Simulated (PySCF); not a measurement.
```xyz
17
charge 0, multiplicity 1
Mo   -0.0018    0.0008    0.0049
N    -0.0278   -0.0050    2.2955
H    -0.4852    0.8223    2.6751
H     0.9073   -0.0314    2.6982
H    -0.5285   -0.8096    2.6691
N     0.0244    0.0028   -2.2860
H     0.5278    0.8054   -2.6604
H    -0.9098    0.0313   -2.6908
H     0.4799   -0.8264   -2.6635
C     2.0185   -0.0111    0.0015
O     3.1735   -0.0178    0.0017
C    -2.0219    0.0145   -0.0142
O    -3.1766    0.0221   -0.0446
C     0.0104    2.0207    0.0158
O     0.0168    3.1755    0.0277
C    -0.0146   -2.0198    0.0106
O    -0.0209   -3.1748    0.0196
```

What structure does this define?

It has 17 atoms: 4 carbon, 6 hydrogen, 1 molybdenum, 2 nitrogen and 4 oxygen (C4H6MoN2O4). Its SMILES string is `[NH3]->[Mo](<-[NH3])(<-[C-]#[O+])(<-[C-]#[O+])(<-[C-]#[O+])<-[C-]#[O+]`. Coordination: 1 Mo octahedral; 2 N tetrahedral; 4 C linear.

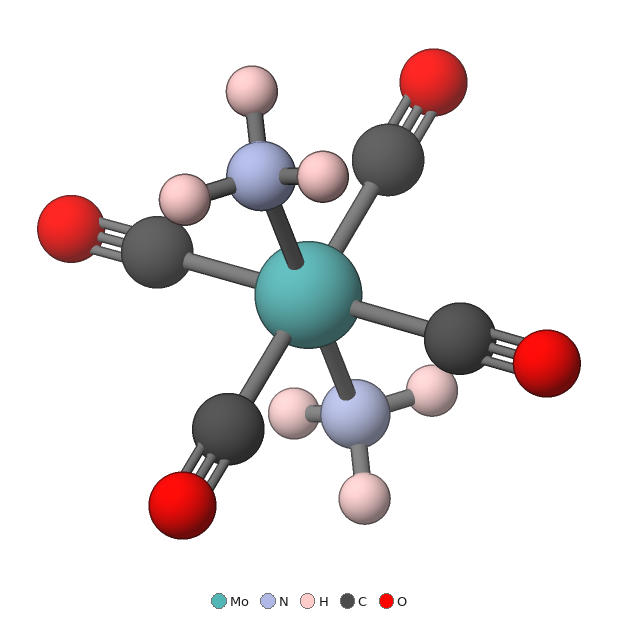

The picture comes from a calculation with PySCF.

Time and hardware: the TDDFT PBE0/def2-SVPD run behind this (17 atoms in its input) needed 4.6 min of wall time on one thread of Intel Xeon at 2.5 GHz, with a peak memory of 1.5 GiB. The host was shared, so the time is rough.
